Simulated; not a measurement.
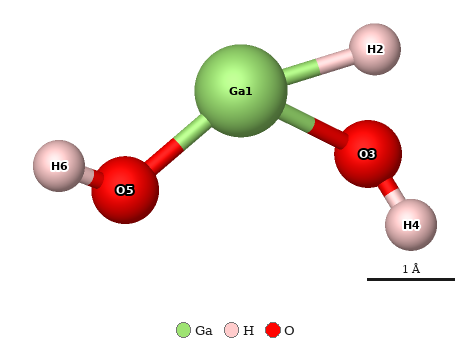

Figure 1. The structure as given in the input (ball-and-stick view, seen at a tilt; atoms are numbered from 1 in the order of the input). Sticks mark near contacts.

Molecular dynamics of GaH$_{3}$O$_{2}$ (part 1 of 3)

- system: GaH$_{3}$O$_{2}$
- method: RKS BHLYP/def2-SVP

It belongs to a series of runs on one base structure; here: dynamics from the highest image of the converged band. Figures and captions count atoms from 1; the log counts them from 0 in places.

What the program printed
```
Engine: dft, aarch64-unknown-linux-gnu
Functional definition: BHLYP
  parameter a = 0.5
  exchange = (1 - a)*b88_x + a*exact_x
  correlation = lyp_c
780 factors; integrals over basis functions are off by at most 3.8e-4 eV
mean field evaluation 1: about -56498.9580 eV, gradient 6.5e1 eV
mean field evaluation 2: about -56487.2292 eV, gradient 1.0e2 eV
mean field evaluation 4: about -56506.6486 eV, gradient 5.8e0 eV
mean field evaluation 8: about -56506.7337 eV, gradient 6.6e-2 eV
mean field evaluation 16: about -56506.7337 eV, gradient 7.0e-5 eV
mean field -56506.73370654 eV, -2076.5841620758 hartree, gradient 7.0e-5 eV, S^2 0.000000; 0 other end points of the search recorded, 0 dependent functions left out
the calculation of the forces begins
reference -56506.73384901 eV, -2076.5841673112 hartree; 25, 25 occupied and 50, 50 virtual orbitals, 780 factors
md step     0: t =     0.00 fs  T =   100.0 K  F+E_penalty+E_count = -56506.73370654 eV  E_kin = 0.051704 eV  conserved = -56506.68200255 eV  (26 SCF iters)
these checks for a lower state are left out or cut short: starts, cluster_reference, orbital_swaps, neighbouring_geometries, increment
780 factors; integrals over basis functions are off by at most 3.8e-4 eV
mean field -56506.73286381 eV, -2076.5841311058 hartree, gradient 1.4e-5 eV, S^2 0.000000; 0 other end points of the search recorded, 0 dependent functions left out
the calculation of the forces begins
reference -56506.73300655 eV, -2076.5841363515 hartree; 25, 25 occupied and 50, 50 virtual orbitals, 780 factors
md step     1: t =     0.50 fs  T =    98.4 K  F+E_penalty+E_count = -56506.73286381 eV  E_kin = 0.050886 eV  conserved = -56506.68197749 eV  (34 SCF iters)
[... from here on the SCF iterations and repeated set-up lines of each step are left out, up to the last step ...]
md step     2: t =     1.00 fs  T =    94.0 K  F+E_penalty+E_count = -56506.73049638 eV  E_kin = 0.048576 eV  conserved = -56506.68191990 eV  (35 SCF iters)
md step     3: t =     1.50 fs  T =    88.3 K  F+E_penalty+E_count = -56506.72748703 eV  E_kin = 0.045630 eV  conserved = -56506.68185665 eV  (27 SCF iters)
md step     4: t =     2.00 fs  T =    83.2 K  F+E_penalty+E_count = -56506.72481432 eV  E_kin = 0.043001 eV  conserved = -56506.68181370 eV  (27 SCF iters)
md step     5: t =     2.50 fs  T =    80.0 K  F+E_penalty+E_count = -56506.72314884 eV  E_kin = 0.041344 eV  conserved = -56506.68180487 eV  (27 SCF iters)
md step     6: t =     3.00 fs  T =    78.9 K  F+E_penalty+E_count = -56506.72263685 eV  E_kin = 0.040811 eV  conserved = -56506.68182633 eV  (27 SCF iters)
md step     7: t =     3.50 fs  T =    79.5 K  F+E_penalty+E_count = -56506.72295689 eV  E_kin = 0.041097 eV  conserved = -56506.68185950 eV  (27 SCF iters)
md step     8: t =     4.00 fs  T =    80.7 K  F+E_penalty+E_count = -56506.72361035 eV  E_kin = 0.041731 eV  conserved = -56506.68187940 eV  (28 SCF iters)
md step     9: t =     4.50 fs  T =    82.1 K  F+E_penalty+E_count = -56506.72431048 eV  E_kin = 0.042444 eV  conserved = -56506.68186620 eV  (27 SCF iters)
md step    10: t =     5.00 fs  T =    84.1 K  F+E_penalty+E_count = -56506.72528666 eV  E_kin = 0.043471 eV  conserved = -56506.68181572 eV  (28 SCF iters)
md step    11: t =     5.50 fs  T =    88.2 K  F+E_penalty+E_count = -56506.72734397 eV  E_kin = 0.045601 eV  conserved = -56506.68174332 eV  (28 SCF iters)
md step    12: t =     6.00 fs  T =    96.6 K  F+E_penalty+E_count = -56506.73162079 eV  E_kin = 0.049943 eV  conserved = -56506.68167758 eV  (27 SCF iters)
md step    13: t =     6.50 fs  T =   111.2 K  F+E_penalty+E_count = -56506.73914918 eV  E_kin = 0.057505 eV  conserved = -56506.68164401 eV  (28 SCF iters)
md step    14: t =     7.00 fs  T =   133.1 K  F+E_penalty+E_count = -56506.75046704 eV  E_kin = 0.068818 eV  conserved = -56506.68164858 eV  (33 SCF iters)
md step    15: t =     7.50 fs  T =   162.2 K  F+E_penalty+E_count = -56506.76553465 eV  E_kin = 0.083863 eV  conserved = -56506.68167175 eV  (34 SCF iters)
md step    16: t =     8.00 fs  T =   198.0 K  F+E_penalty+E_count = -56506.78403614 eV  E_kin = 0.102357 eV  conserved = -56506.68167959 eV  (34 SCF iters)
md step    17: t =     8.50 fs  T =   240.3 K  F+E_penalty+E_count = -56506.80589923 eV  E_kin = 0.124255 eV  conserved = -56506.68164470 eV  (29 SCF iters)
md step    18: t =     9.00 fs  T =   290.4 K  F+E_penalty+E_count = -56506.83172949 eV  E_kin = 0.150170 eV  conserved = -56506.68155973 eV  (34 SCF iters)
md step    19: t =     9.50 fs  T =   351.0 K  F+E_penalty+E_count = -56506.86293005 eV  E_kin = 0.181491 eV  conserved = -56506.68143876 eV  (33 SCF iters)
md step    20: t =    10.00 fs  T =   425.8 K  F+E_penalty+E_count = -56506.90147591 eV  E_kin = 0.220162 eV  conserved = -56506.68131380 eV  (33 SCF iters)
md step    21: t =    10.50 fs  T =   518.8 K  F+E_penalty+E_count = -56506.94946209 eV  E_kin = 0.268250 eV  conserved = -56506.68121215 eV  (34 SCF iters)
md step    22: t =    11.00 fs  T =   633.4 K  F+E_penalty+E_count = -56507.00866757 eV  E_kin = 0.327516 eV  conserved = -56506.68115155 eV  (34 SCF iters)
md step    23: t =    11.50 fs  T =   772.0 K  F+E_penalty+E_count = -56507.08028155 eV  E_kin = 0.399146 eV  conserved = -56506.68113537 eV  (34 SCF iters)
md step    24: t =    12.00 fs  T =   935.5 K  F+E_penalty+E_count = -56507.16485782 eV  E_kin = 0.483702 eV  conserved = -56506.68115629 eV  (34 SCF iters)
md step    25: t =    12.50 fs  T =  1124.2 K  F+E_penalty+E_count = -56507.26244242 eV  E_kin = 0.581239 eV  conserved = -56506.68120331 eV  (34 SCF iters)
md step    26: t =    13.00 fs  T =  1337.4 K  F+E_penalty+E_count = -56507.37274906 eV  E_kin = 0.691476 eV  conserved = -56506.68127303 eV  (33 SCF iters)
md step    27: t =    13.50 fs  T =  1574.0 K  F+E_penalty+E_count = -56507.49522098 eV  E_kin = 0.813845 eV  conserved = -56506.68137641 eV  (33 SCF iters)
md step    28: t =    14.00 fs  T =  1832.2 K  F+E_penalty+E_count = -56507.62886358 eV  E_kin = 0.947324 eV  conserved = -56506.68154005 eV  (26 SCF iters)
md step    29: t =    14.50 fs  T =  2108.2 K  F+E_penalty+E_count = -56507.77183798 eV  E_kin = 1.090043 eV  conserved = -56506.68179507 eV  (26 SCF iters)
md step    30: t =    15.00 fs  T =  2396.0 K  F+E_penalty+E_count = -56507.92099441 eV  E_kin = 1.238841 eV  conserved = -56506.68215351 eV  (27 SCF iters)
md step    31: t =    15.50 fs  T =  2686.6 K  F+E_penalty+E_count = -56508.07169048 eV  E_kin = 1.389101 eV  conserved = -56506.68258979 eV  (27 SCF iters)
md step    32: t =    16.00 fs  T =  2969.1 K  F+E_penalty+E_count = -56508.21817043 eV  E_kin = 1.535129 eV  conserved = -56506.68304171 eV  (27 SCF iters)
md step    33: t =    16.50 fs  T =  3232.0 K  F+E_penalty+E_count = -56508.35449071 eV  E_kin = 1.671058 eV  conserved = -56506.68343245 eV  (27 SCF iters)
md step    34: t =    17.00 fs  T =  3465.8 K  F+E_penalty+E_count = -56508.47564840 eV  E_kin = 1.791944 eV  conserved = -56506.68370449 eV  (27 SCF iters)
md step    35: t =    17.50 fs  T =  3664.3 K  F+E_penalty+E_count = -56508.57841876 eV  E_kin = 1.894578 eV  conserved = -56506.68384109 eV  (27 SCF iters)
md step    36: t =    18.00 fs  T =  3825.1 K  F+E_penalty+E_count = -56508.66159606 eV  E_kin = 1.977736 eV  conserved = -56506.68385959 eV  (27 SCF iters)
md step    37: t =    18.50 fs  T =  3949.1 K  F+E_penalty+E_count = -56508.72567003 eV  E_kin = 2.041867 eV  conserved = -56506.68380263 eV  (26 SCF iters)
md step    38: t =    19.00 fs  T =  4039.3 K  F+E_penalty+E_count = -56508.77216773 eV  E_kin = 2.088459 eV  conserved = -56506.68370914 eV  (26 SCF iters)
md step    39: t =    19.50 fs  T =  4099.1 K  F+E_penalty+E_count = -56508.80302306 eV  E_kin = 2.119416 eV  conserved = -56506.68360700 eV  (26 SCF iters)
md step    40: t =    20.00 fs  T =  4132.5 K  F+E_penalty+E_count = -56508.82016548 eV  E_kin = 2.136663 eV  conserved = -56506.68350280 eV  (26 SCF iters)
md step    41: t =    20.50 fs  T =  4142.9 K  F+E_penalty+E_count = -56508.82542068 eV  E_kin = 2.142032 eV  conserved = -56506.68338882 eV  (26 SCF iters)
md step    42: t =    21.00 fs  T =  4133.9 K  F+E_penalty+E_count = -56508.82064100 eV  E_kin = 2.137387 eV  conserved = -56506.68325389 eV  (26 SCF iters)
md step    43: t =    21.50 fs  T =  4109.6 K  F+E_penalty+E_count = -56508.80790322 eV  E_kin = 2.124810 eV  conserved = -56506.68309308 eV  (26 SCF iters)
md step    44: t =    22.00 fs  T =  4074.5 K  F+E_penalty+E_count = -56508.78959456 eV  E_kin = 2.106672 eV  conserved = -56506.68292250 eV  (27 SCF iters)
md step    45: t =    22.50 fs  T =  4033.5 K  F+E_penalty+E_count = -56508.76823188 eV  E_kin = 2.085460 eV  conserved = -56506.68277144 eV  (25 SCF iters)
md step    46: t =    23.00 fs  T =  3990.7 K  F+E_penalty+E_count = -56508.74604717 eV  E_kin = 2.063376 eV  conserved = -56506.68267138 eV  (25 SCF iters)
md step    47: t =    23.50 fs  T =  3949.2 K  F+E_penalty+E_count = -56508.72452551 eV  E_kin = 2.041887 eV  conserved = -56506.68263845 eV  (25 SCF iters)
md step    48: t =    24.00 fs  T =  3909.8 K  F+E_penalty+E_count = -56508.70418344 eV  E_kin = 2.021523 eV  conserved = -56506.68266034 eV  (25 SCF iters)
md step    49: t =    24.50 fs  T =  3872.2 K  F+E_penalty+E_count = -56508.68476432 eV  E_kin = 2.002062 eV  conserved = -56506.68270276 eV  (24 SCF iters)
md step    50: t =    25.00 fs  T =  3835.3 K  F+E_penalty+E_count = -56508.66574697 eV  E_kin = 1.983016 eV  conserved = -56506.68273123 eV  (24 SCF iters)
md step    51: t =    25.50 fs  T =  3798.8 K  F+E_penalty+E_count = -56508.64685122 eV  E_kin = 1.964120 eV  conserved = -56506.68273107 eV  (25 SCF iters)
md step    52: t =    26.00 fs  T =  3762.8 K  F+E_penalty+E_count = -56508.62824314 eV  E_kin = 1.945531 eV  conserved = -56506.68271263 eV  (25 SCF iters)
md step    53: t =    26.50 fs  T =  3728.2 K  F+E_penalty+E_count = -56508.61035412 eV  E_kin = 1.927651 eV  conserved = -56506.68270262 eV  (25 SCF iters)
md step    54: t =    27.00 fs  T =  3695.5 K  F+E_penalty+E_count = -56508.59345075 eV  E_kin = 1.910722 eV  conserved = -56506.68272843 eV  (25 SCF iters)
md step    55: t =    27.50 fs  T =  3663.9 K  F+E_penalty+E_count = -56508.57719887 eV  E_kin = 1.894395 eV  conserved = -56506.68280431 eV  (24 SCF iters)
md step    56: t =    28.00 fs  T =  3631.3 K  F+E_penalty+E_count = -56508.56042966 eV  E_kin = 1.877502 eV  conserved = -56506.68292797 eV  (31 SCF iters)
md step    57: t =    28.50 fs  T =  3593.7 K  F+E_penalty+E_count = -56508.54117900 eV  E_kin = 1.858097 eV  conserved = -56506.68308186 eV  (31 SCF iters)
md step    58: t =    29.00 fs  T =  3546.6 K  F+E_penalty+E_count = -56508.51695934 eV  E_kin = 1.833717 eV  conserved = -56506.68324283 eV  (26 SCF iters)
md step    59: t =    29.50 fs  T =  3484.7 K  F+E_penalty+E_count = -56508.48513338 eV  E_kin = 1.801742 eV  conserved = -56506.68339116 eV  (31 SCF iters)
md step    60: t =    30.00 fs  T =  3403.5 K  F+E_penalty+E_count = -56508.44325357 eV  E_kin = 1.759738 eV  conserved = -56506.68351565 eV  (31 SCF iters)
md step    61: t =    30.50 fs  T =  3298.8 K  F+E_penalty+E_count = -56508.38925512 eV  E_kin = 1.705636 eV  conserved = -56506.68361960 eV  (31 SCF iters)
md step    62: t =    31.00 fs  T =  3167.5 K  F+E_penalty+E_count = -56508.32143254 eV  E_kin = 1.637716 eV  conserved = -56506.68371650 eV  (30 SCF iters)
md step    63: t =    31.50 fs  T =  3006.5 K  F+E_penalty+E_count = -56508.23827457 eV  E_kin = 1.554461 eV  conserved = -56506.68381389 eV  (30 SCF iters)
md step    64: t =    32.00 fs  T =  2813.1 K  F+E_penalty+E_count = -56508.13838618 eV  E_kin = 1.454492 eV  conserved = -56506.68389431 eV  (31 SCF iters)
md step    65: t =    32.50 fs  T =  2585.6 K  F+E_penalty+E_count = -56508.02075366 eV  E_kin = 1.336839 eV  conserved = -56506.68391448 eV  (32 SCF iters)
md step    66: t =    33.00 fs  T =  2324.0 K  F+E_penalty+E_count = -56507.88539445 eV  E_kin = 1.201580 eV  conserved = -56506.68381469 eV  (32 SCF iters)
md step    67: t =    33.50 fs  T =  2032.1 K  F+E_penalty+E_count = -56507.73423351 eV  E_kin = 1.050688 eV  conserved = -56506.68354512 eV  (32 SCF iters)
md step    68: t =    34.00 fs  T =  1718.9 K  F+E_penalty+E_count = -56507.57185098 eV  E_kin = 0.888765 eV  conserved = -56506.68308613 eV  (32 SCF iters)
md step    69: t =    34.50 fs  T =  1398.9 K  F+E_penalty+E_count = -56507.40573300 eV  E_kin = 0.723268 eV  conserved = -56506.68246519 eV  (31 SCF iters)
md step    70: t =    35.00 fs  T =  1091.0 K  F+E_penalty+E_count = -56507.24582061 eV  E_kin = 0.564067 eV  conserved = -56506.68175362 eV  (31 SCF iters)
md step    71: t =    35.50 fs  T =   816.9 K  F+E_penalty+E_count = -56507.10339876 eV  E_kin = 0.422346 eV  conserved = -56506.68105261 eV  (31 SCF iters)
md step    72: t =    36.00 fs  T =   597.7 K  F+E_penalty+E_count = -56506.98952626 eV  E_kin = 0.309049 eV  conserved = -56506.68047747 eV  (32 SCF iters)
md step    73: t =    36.50 fs  T =   451.0 K  F+E_penalty+E_count = -56506.91329431 eV  E_kin = 0.233178 eV  conserved = -56506.68011643 eV  (32 SCF iters)
md step    74: t =    37.00 fs  T =   387.5 K  F+E_penalty+E_count = -56506.88036445 eV  E_kin = 0.200335 eV  conserved = -56506.68002907 eV  (31 SCF iters)
md step    75: t =    37.50 fs  T =   409.8 K  F+E_penalty+E_count = -56506.89208831 eV  E_kin = 0.211872 eV  conserved = -56506.68021624 eV  (28 SCF iters)
md step    76: t =    38.00 fs  T =   512.3 K  F+E_penalty+E_count = -56506.94549436 eV  E_kin = 0.264868 eV  conserved = -56506.68062627 eV  (32 SCF iters)
md step    77: t =    38.50 fs  T =   682.6 K  F+E_penalty+E_count = -56507.03408195 eV  E_kin = 0.352907 eV  conserved = -56506.68117462 eV  (31 SCF iters)
md step    78: t =    39.00 fs  T =   903.9 K  F+E_penalty+E_count = -56507.14912385 eV  E_kin = 0.467350 eV  conserved = -56506.68177342 eV  (32 SCF iters)
md step    79: t =    39.50 fs  T =  1157.9 K  F+E_penalty+E_count = -56507.28103767 eV  E_kin = 0.598689 eV  conserved = -56506.68234849 eV  (31 SCF iters)
md step    80: t =    40.00 fs  T =  1426.7 K  F+E_penalty+E_count = -56507.42051040 eV  E_kin = 0.737651 eV  conserved = -56506.68285977 eV  (32 SCF iters)
md step    81: t =    40.50 fs  T =  1694.2 K  F+E_penalty+E_count = -56507.55922076 eV  E_kin = 0.875947 eV  conserved = -56506.68327408 eV  (32 SCF iters)
md step    82: t =    41.00 fs  T =  1947.2 K  F+E_penalty+E_count = -56507.69034498 eV  E_kin = 1.006778 eV  conserved = -56506.68356678 eV  (32 SCF iters)
md step    83: t =    41.50 fs  T =  2176.3 K  F+E_penalty+E_count = -56507.80894954 eV  E_kin = 1.125228 eV  conserved = -56506.68372121 eV  (32 SCF iters)
md step    84: t =    42.00 fs  T =  2376.1 K  F+E_penalty+E_count = -56507.91225783 eV  E_kin = 1.228516 eV  conserved = -56506.68374150 eV  (32 SCF iters)
md step    85: t =    42.50 fs  T =  2545.2 K  F+E_penalty+E_count = -56507.99962795 eV  E_kin = 1.315978 eV  conserved = -56506.68364988 eV  (32 SCF iters)
md step    86: t =    43.00 fs  T =  2685.9 K  F+E_penalty+E_count = -56508.07220121 eV  E_kin = 1.388714 eV  conserved = -56506.68348745 eV  (31 SCF iters)
md step    87: t =    43.50 fs  T =  2802.4 K  F+E_penalty+E_count = -56508.13227605 eV  E_kin = 1.448974 eV  conserved = -56506.68330171 eV  (32 SCF iters)
md step    88: t =    44.00 fs  T =  2900.1 K  F+E_penalty+E_count = -56508.18258401 eV  E_kin = 1.499453 eV  conserved = -56506.68313130 eV  (30 SCF iters)
md step    89: t =    44.50 fs  T =  2983.7 K  F+E_penalty+E_count = -56508.22569009 eV  E_kin = 1.542695 eV  conserved = -56506.68299489 eV  (32 SCF iters)
md step    90: t =    45.00 fs  T =  3057.3 K  F+E_penalty+E_count = -56508.26366659 eV  E_kin = 1.580771 eV  conserved = -56506.68289589 eV  (32 SCF iters)
md step    91: t =    45.50 fs  T =  3123.9 K  F+E_penalty+E_count = -56508.29801514 eV  E_kin = 1.615188 eV  conserved = -56506.68282743 eV  (33 SCF iters)
md step    92: t =    46.00 fs  T =  3185.4 K  F+E_penalty+E_count = -56508.32976941 eV  E_kin = 1.646995 eV  conserved = -56506.68277468 eV  (32 SCF iters)
md step    93: t =    46.50 fs  T =  3243.5 K  F+E_penalty+E_count = -56508.35972185 eV  E_kin = 1.677001 eV  conserved = -56506.68272041 eV  (28 SCF iters)
md step    94: t =    47.00 fs  T =  3299.6 K  F+E_penalty+E_count = -56508.38868677 eV  E_kin = 1.706033 eV  conserved = -56506.68265340 eV  (32 SCF iters)
md step    95: t =    47.50 fs  T =  3355.8 K  F+E_penalty+E_count = -56508.41767102 eV  E_kin = 1.735095 eV  conserved = -56506.68257630 eV  (32 SCF iters)
md step    96: t =    48.00 fs  T =  3414.3 K  F+E_penalty+E_count = -56508.44782068 eV  E_kin = 1.765310 eV  conserved = -56506.68251028 eV  (32 SCF iters)
md step    97: t =    48.50 fs  T =  3476.8 K  F+E_penalty+E_count = -56508.48010455 eV  E_kin = 1.797621 eV  conserved = -56506.68248312 eV  (32 SCF iters)
md step    98: t =    49.00 fs  T =  3544.0 K  F+E_penalty+E_count = -56508.51489961 eV  E_kin = 1.832389 eV  conserved = -56506.68251092 eV  (32 SCF iters)
md step    99: t =    49.50 fs  T =  3615.1 K  F+E_penalty+E_count = -56508.55175288 eV  E_kin = 1.869168 eV  conserved = -56506.68258533 eV  (32 SCF iters)
md step   100: t =    50.00 fs  T =  3688.0 K  F+E_penalty+E_count = -56508.58950618 eV  E_kin = 1.906828 eV  conserved = -56506.68267855 eV  (31 SCF iters)
md step   101: t =    50.50 fs  T =  3759.7 K  F+E_penalty+E_count = -56508.62670374 eV  E_kin = 1.943940 eV  conserved = -56506.68276404 eV  (31 SCF iters)
md step   102: t =    51.00 fs  T =  3827.9 K  F+E_penalty+E_count = -56508.66198865 eV  E_kin = 1.979157 eV  conserved = -56506.68283207 eV  (32 SCF iters)
md step   103: t =    51.50 fs  T =  3890.1 K  F+E_penalty+E_count = -56508.69424888 eV  E_kin = 2.011357 eV  conserved = -56506.68289161 eV  (32 SCF iters)
md step   104: t =    52.00 fs  T =  3944.6 K  F+E_penalty+E_count = -56508.72247610 eV  E_kin = 2.039516 eV  conserved = -56506.68296030 eV  (32 SCF iters)
md step   105: t =    52.50 fs  T =  3988.9 K  F+E_penalty+E_count = -56508.74549029 eV  E_kin = 2.062441 eV  conserved = -56506.68304914 eV  (32 SCF iters)
md step   106: t =    53.00 fs  T =  4020.2 K  F+E_penalty+E_count = -56508.76174259 eV  E_kin = 2.078585 eV  conserved = -56506.68315754 eV  (32 SCF iters)
md step   107: t =    53.50 fs  T =  4034.6 K  F+E_penalty+E_count = -56508.76931027 eV  E_kin = 2.086035 eV  conserved = -56506.68327556 eV  (32 SCF iters)
md step   108: t =    54.00 fs  T =  4028.2 K  F+E_penalty+E_count = -56508.76608994 eV  E_kin = 2.082719 eV  conserved = -56506.68337067 eV  (32 SCF iters)
md step   109: t =    54.50 fs  T =  3997.3 K  F+E_penalty+E_count = -56508.75020111 eV  E_kin = 2.066784 eV  conserved = -56506.68341719 eV  (32 SCF iters)
md step   110: t =    55.00 fs  T =  3939.8 K  F+E_penalty+E_count = -56508.72042302 eV  E_kin = 2.037032 eV  conserved = -56506.68339086 eV  (31 SCF iters)
md step   111: t =    55.50 fs  T =  3855.2 K  F+E_penalty+E_count = -56508.67657279 eV  E_kin = 1.993287 eV  conserved = -56506.68328627 eV  (27 SCF iters)
md step   112: t =    56.00 fs  T =  3745.3 K  F+E_penalty+E_count = -56508.61959987 eV  E_kin = 1.936476 eV  conserved = -56506.68312420 eV  (31 SCF iters)
md step   113: t =    56.50 fs  T =  3613.6 K  F+E_penalty+E_count = -56508.55129974 eV  E_kin = 1.868352 eV  conserved = -56506.68294754 eV  (31 SCF iters)
```

The BHLYP/def2-SVP dynamics run behind this (6 atoms in its input) took 8.2 min (wall time) on one thread of Arm Neoverse V1, with a peak memory of 0.14 GiB. Launch command: `dft run input.yaml --threads 1 --pin off --max-ram 2048MiB --backend cpu --events-out ev --progress --plain --runs-dir out`. The host was shared, and the program was a development build.
